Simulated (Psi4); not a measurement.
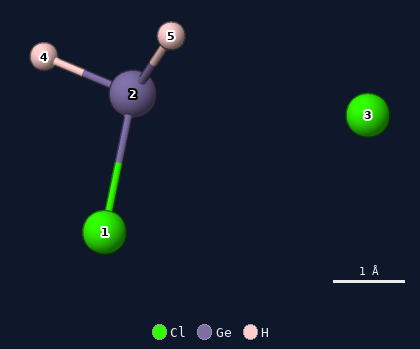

Fig. 1: The structure (ball-and-stick view, seen at a tilt; atoms are numbered from 1 in the order of the input). Sticks mark near contacts. Bond lengths as drawn: Cl–Ge 2.14 Å and Ge–H 1.53 Å.

Run report: GeH2Cl2, single-point calculation (part 1 of 2)

System: GeH2Cl2.
Method: HF/def2-SVP, UHF (Psi4 1.11).

## Log
```
Psi4 1.11 release

   => Loading Basis Set <=

    Name: DEF2-SVP
    Role: ORBITAL
    Keyword: BASIS

         ---------------------------------------------------------
                                   SCF
                              UHF Reference
                        1 Threads,   1525 MiB Core
         ---------------------------------------------------------

  ==> Geometry <==

    Molecular point group: c1
    Full point group: C1

    Geometry (in Bohr), charge = 0, multiplicity = 1:

       Center              X                  Y                   Z               Mass
    ------------   -----------------  -----------------  -----------------  -----------------
         CL          -4.133354016198     0.753397615324     0.682307907616    34.968852682000
         GE          -0.733925686198     1.203152435324    -1.459885622384    73.921177761000
         CL           5.718406213802    -3.413673364676     2.562012817616    34.968852682000
         H           -1.161570706198     0.059301205324    -4.077156312384     1.007825032230
         H           -0.004113456198     3.997301475324    -1.413587332384     1.007825032230

  Running in c1 symmetry.

  Rotational constants: A =      0.18236  B =      0.02471  C =      0.02195 [cm^-1]
  Rotational constants: A =   5467.05019  B =    740.67068  C =    658.03689 [MHz]
  Nuclear repulsion =  254.033485870802821

  Charge       = 0
  Multiplicity = 1
  Electrons    = 68
  Nalpha       = 34
  Nbeta        = 34

  ==> Algorithm <==

  SCF Algorithm Type is DF.
  DIIS enabled.
  MOM disabled.
  Fractional occupation disabled.
  Guess Type is SAD.
  Energy threshold   = 1.00e-06
  Density threshold  = 1.00e-06
  Integral threshold = 1.00e-12

  ==> Primary Basis <==

  Basis Set: DEF2-SVP
    Blend: DEF2-SVP
    Number of shells: 34
    Number of basis functions: 78
    Number of Cartesian functions: 83
    Spherical Harmonics?: true
    Max angular momentum: 2

   => Loading Basis Set <=

    Name: (DEF2-SVP AUX)
    Role: JKFIT
    Keyword: DF_BASIS_SCF

  ==> Integral Setup <==

  DFHelper Memory: AOs need 0.025 GiB; user supplied 1.118 GiB.
  SCF_SUBTYPE=INCORE selected. In-core MEM_DF algorithm will be used.
  Using in-core AOs.

  ==> MemDFJK: Density-Fitted J/K Matrices <==

    J tasked:                   Yes
    K tasked:                   Yes
    wK tasked:                   No
    Memory [MiB]:              1144
    Algorithm:                 Core
    Schwarz Cutoff:           1E-12
    Mask sparsity (%):      17.1926
    Fitting Condition:        1E-10

   => Auxiliary Basis Set <=

  Basis Set: (DEF2-SVP AUX)
    Blend: DEF2-UNIVERSAL-JKFIT
    Number of shells: 148
    Number of basis functions: 558
    Number of Cartesian functions: 721
    Spherical Harmonics?: true
    Max angular momentum: 5

  Minimum eigenvalue in the overlap matrix is 2.0385825300E-02.
  Reciprocal condition number of the overlap matrix is 5.6564391098E-03.
    Using symmetric orthogonalization.

  ==> Pre-Iterations <==

  SCF Guess: Superposition of Atomic Densities via on-the-fly atomic UHF (no occupation information).

   -------------------------
    Irrep   Nso     Nmo
   -------------------------
     A         78      78
   -------------------------
    Total      78      78
   -------------------------

  ==> Iterations <==

                           Total Energy        Delta E     RMS |[F,P]|

   @DF-UHF iter SAD: -2990.35628459733380   -2.99036e+03   0.00000e+00
  Mixing beta HOMO/LUMO orbitals (34,35)
   @DF-UHF iter   1: -2993.78554818765269   -3.42926e+00   2.62830e-02 DIIS/ADIIS
   @DF-UHF iter   2: -2994.32716705804933   -5.41619e-01   1.98680e-02 DIIS/ADIIS
   @DF-UHF iter   3: -2994.65549903725650   -3.28332e-01   1.09214e-02 DIIS/ADIIS
   @DF-UHF iter   4: -2994.82900803250732   -1.73509e-01   6.01481e-04 DIIS/ADIIS
   @DF-UHF iter   5: -2994.83312466291000   -4.11663e-03   2.78917e-04 DIIS/ADIIS
   @DF-UHF iter   6: -2994.83558608066778   -2.46142e-03   2.48829e-04 DIIS/ADIIS
   @DF-UHF iter   7: -2994.83711160133862   -1.52552e-03   1.73595e-04 DIIS/ADIIS
   @DF-UHF iter   8: -2994.83894673001123   -1.83513e-03   1.85382e-04 DIIS/ADIIS
   @DF-UHF iter   9: -2994.83947715614386   -5.30426e-04   7.03618e-05 DIIS
   @DF-UHF iter  10: -2994.83971058736051   -2.33431e-04   6.23471e-05 DIIS
   @DF-UHF iter  11: -2994.83992987462216   -2.19287e-04   4.17040e-05 DIIS
   @DF-UHF iter  12: -2994.83995535663053   -2.54820e-05   1.20250e-05 DIIS
   @DF-UHF iter  13: -2994.83996617986531   -1.08232e-05   1.35476e-05 DIIS
   @DF-UHF iter  14: -2994.83996286078536    3.31908e-06   1.63009e-05 DIIS
   @DF-UHF iter  15: -2994.83996679355914   -3.93277e-06   3.01712e-06 DIIS
   @DF-UHF iter  16: -2994.83996676029892    3.32602e-08   2.49043e-06 DIIS
   @DF-UHF iter  17: -2994.83996684280828   -8.25094e-08   4.03387e-07 DIIS
  Energy and wave function converged.

    Negative totally symmetric eigenvalue detected: -0.196214
    Wavefunction unstable!
    Lowest UHF->UHF stability eigenvalues:
       A -0.196214

    Rotating orbitals by 0.5 * pi / 2 radians along unstable eigenvector.
    Running SCF again with the rotated orbitals.
   @DF-UHF iter  18: -2994.76771765181957   -2.99477e+03   4.17952e-03 DIIS/ADIIS
   @DF-UHF iter  19: -2994.93008288808551   -1.62365e-01   1.83939e-03 DIIS/ADIIS
   @DF-UHF iter  20: -2994.94437054300124   -1.42877e-02   5.45460e-04 DIIS/ADIIS
   @DF-UHF iter  21: -2994.94599386130085   -1.62332e-03   1.78288e-04 DIIS/ADIIS
   @DF-UHF iter  22: -2994.94616929424410   -1.75433e-04   5.29857e-05 DIIS
   @DF-UHF iter  23: -2994.94619669322992   -2.73990e-05   1.91735e-05 DIIS
   @DF-UHF iter  24: -2994.94620209187633   -5.39865e-06   6.81844e-06 DIIS
   @DF-UHF iter  25: -2994.94620277868762   -6.86811e-07   2.85615e-06 DIIS
   @DF-UHF iter  26: -2994.94620295104778   -1.72360e-07   1.88713e-06 DIIS
   @DF-UHF iter  27: -2994.94620306797424   -1.16926e-07   1.71880e-06 DIIS
[... 33 lines of further cycles ...]
   @DF-UHF iter  61: -2994.94607141184906   -8.28530e-07   6.53741e-05 DIIS
   @DF-UHF iter  62: -2994.94607101495922    3.96890e-07   6.45589e-05 DIIS
   @DF-UHF iter  63: -2994.94608949515987   -1.84802e-05   1.89199e-05 DIIS
   @DF-UHF iter  64: -2994.94608444167807    5.05348e-06   2.89556e-05 DIIS
   @DF-UHF iter  65: -2994.94608577557028   -1.33389e-06   2.17666e-05 DIIS
   @DF-UHF iter  66: -2994.94608748957853   -1.71401e-06   2.27826e-06 DIIS
   @DF-UHF iter  67: -2994.94608742003538    6.95431e-08   1.92155e-06 DIIS
   @DF-UHF iter  68: -2994.94608742760056   -7.56518e-09   1.73065e-06 DIIS
   @DF-UHF iter  69: -2994.94608742449191    3.10865e-09   1.10376e-06 DIIS
   @DF-UHF iter  70: -2994.94608743325443   -8.76253e-09   6.85543e-07 DIIS
    Negative totally symmetric eigenvalue detected: -0.000835
    Wavefunction unstable!
    Lowest UHF->UHF stability eigenvalues:
       A -0.000835

    Rotating orbitals by 0.5 * pi / 2 radians along unstable eigenvector.
    Running SCF again with the rotated orbitals.
   @DF-UHF iter  71: -2994.90590798072935   -2.99491e+03   3.14344e-03 DIIS/ADIIS
   @DF-UHF iter  72: -2994.94274448817259   -3.68365e-02   9.00923e-04 DIIS/ADIIS
   @DF-UHF iter  73: -2994.94631199277501   -3.56750e-03   7.35772e-05 DIIS
   @DF-UHF iter  74: -2994.94633729426505   -2.53015e-05   1.74545e-05 DIIS
   @DF-UHF iter  75: -2994.94633840848019   -1.11422e-06   7.23442e-06 DIIS
   @DF-UHF iter  76: -2994.94633857377130   -1.65291e-07   1.60313e-06 DIIS
   @DF-UHF iter  77: -2994.94633859317219   -1.94009e-08   7.40392e-07 DIIS
    Wavefunction stable under totally symmetric rotations.
    Lowest totally symmetric eigenvalue: 0.000173
    Lowest UHF->UHF stability eigenvalues:
       A 0.000173

    Stability analysis over.

  ==> Post-Iterations <==

   @Spin Contamination Metric:   1.007425651E+00
   @S^2 Expected:                0.000000000E+00
   @S^2 Observed:                1.007425651E+00
   @S   Expected:                0.000000000E+00
   @S   Observed:                0.000000000E+00

    Orbital Energies [Eh]
    ---------------------

    Alpha Occupied:

       1A   -405.235684     2A   -104.838497     3A   -104.778995
       4A    -52.163760     5A    -46.265399     6A    -46.264236
       7A    -46.263825     8A    -10.599219     9A    -10.542592
      10A     -8.092011    11A     -8.066735    12A     -8.066727
      13A     -8.017242    14A     -8.014690    15A     -8.013251
      16A     -7.219023    17A     -5.200248    18A     -5.196791
      19A     -5.192859    20A     -1.675299    21A     -1.671640
      22A     -1.670782    23A     -1.667295    24A     -1.666272
      25A     -1.123583    26A     -1.073546    27A     -0.689520
      28A     -0.569127    29A     -0.515272    30A     -0.499733
      31A     -0.495393    32A     -0.495342    33A     -0.458144
      34A     -0.439238

    Alpha Virtual:

      35A      0.029628    36A      0.142667    37A      0.182746
      38A      0.210234    39A      0.271177    40A      0.420328
      41A      0.452957    42A      0.499752    43A      0.521074
      44A      0.550900    45A      0.618330    46A      0.625286
      47A      0.649086    48A      0.676671    49A      0.823207
      50A      0.910460    51A      0.944246    52A      0.959950
      53A      0.960512    54A      1.006863    55A      1.013979
      56A      1.014136    57A      1.051328    58A      1.059884
      59A      1.068544    60A      1.092581    61A      1.100484
      62A      1.108457    63A      1.141573    64A      1.217089
      65A      1.237857    66A      1.249068    67A      1.568842
      68A      1.707822    69A      1.810731    70A      1.883939
      71A      1.956072    72A      2.118100    73A      2.197376
      74A      2.764492    75A      2.772872    76A      2.811740
      77A      2.970748    78A      3.049971

    Beta Occupied:

       1A   -405.238254     2A   -104.827651     3A   -104.779952
       4A    -52.165169     5A    -46.267730     6A    -46.265618
       7A    -46.264520     8A    -10.588381     9A    -10.543617
      10A     -8.061295    11A     -8.061264    12A     -8.044834
      13A     -8.018770    14A     -8.016008    15A     -8.015180
      16A     -7.224727    17A     -5.205572    18A     -5.201079
      19A     -5.197400    20A     -1.677155    21A     -1.675106
      22A     -1.672075    23A     -1.670283    24A     -1.668892
      25A     -1.081893    26A     -1.003574    27A     -0.735389
      28A     -0.528856    29A     -0.514819    30A     -0.478283
      31A     -0.471604    32A     -0.471590    33A     -0.444891
      34A     -0.337209

    Beta Virtual:

      35A     -0.022775    36A      0.119136    37A      0.169132
      38A      0.176627    39A      0.253661    40A      0.415438
      41A      0.432799    42A      0.457772    43A      0.501945
      44A      0.505827    45A      0.582368    46A      0.617378
      47A      0.643973    48A      0.653689    49A      0.815034
      50A      0.899391    51A      0.997379    52A      1.022451
      53A      1.022608    54A      1.051785    55A      1.056217
      56A      1.056501    57A      1.068032    58A      1.069695
      59A      1.083357    60A      1.111733    61A      1.117685
      62A      1.130088    63A      1.159650    64A      1.210521
      65A      1.236398    66A      1.238284    67A      1.562690
      68A      1.696810    69A      1.803111    70A      1.873651
      71A      1.948352    72A      2.109790    73A      2.187916
      74A      2.748808    75A      2.761153    76A      2.792657
      77A      2.963034    78A      3.042452

    Final Occupation by Irrep:
              A
    DOCC [    34 ]
    SOCC [     0 ]
    NA   [    34 ]
    NB   [    34 ]

  @DF-UHF Final Energy: -2994.94633859317219

   => Energetics <=

    Nuclear Repulsion Energy =            254.0334858708028207
    One-Electron Energy =               -4672.7989670599026795
    Two-Electron Energy =                1423.8191425959273602
    Total Energy =                      -2994.9463385931721859

  UHF NO Occupations:
  HONO-2 :   32  A 1.9987089
  HONO-1 :   33  A 1.9973208
  HONO-0 :   34  A 1.0394041
  LUNO+0 :   35  A 0.9605959
  LUNO+1 :   36  A 0.0026792
  LUNO+2 :   37  A 0.0012911
  LUNO+3 :   38  A 0.0002698

Computation Completed

Properties will be evaluated at   0.000000,   0.000000,   0.000000 [a0]

Properties computed using the SCF density matrix

 Multipole Moments:
```

Timing: the Psi4 run behind this (5 atoms in its input, one SCF iteration) needed 6.3 s of wall time on one thread of Intel Xeon 6975P-C (Granite Rapids). The command was `psi4 -n 1 input.dat output.dat`. The host was shared with other jobs, which can slow a run.
